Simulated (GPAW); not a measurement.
# Band structure of MgBr₂

A single layer of MgBr₂ with a hexagonal cell, 3.0 Å from its lowest to its highest nuclei, with a = 3.883 Å in the plane. These bands were computed with PBE in GPAW (a plane-wave cutoff of 450 eV). Dots are the computed points. Zero is the top of the valence band.

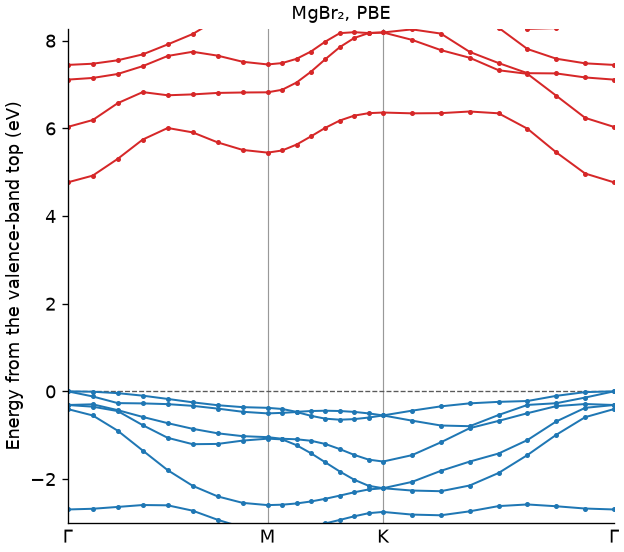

## Questions

1. Where on the path is the highest filled state?
2. Where is the bottom of the conduction band?
3. Is the gap on this path direct, and how large is it?

## Answers

1. At Γ.
2. At Γ.
3. Direct, 4.77 eV.

Gaps from PBE tend to fall short of measured ones, often by a third or more. The run leaves out spin–orbit coupling, which splits some of these bands by up to a few tenths of an eV.

Wall times in the study that this comes from, which may hold more runs than are used here (GPAW, PBE, MgBr2, 3 atoms, cutoff 450 eV), all on 4 MPI ranks of Arm Neoverse V1, shared host:

| run | k-mesh | wall time |
| --- | --- | --- |
| SCF | 9×9×1 | 7.8 s |
| bands | – | 11 s |

Each time is that of one step. Some steps read the files of earlier runs, which need not all be listed here.
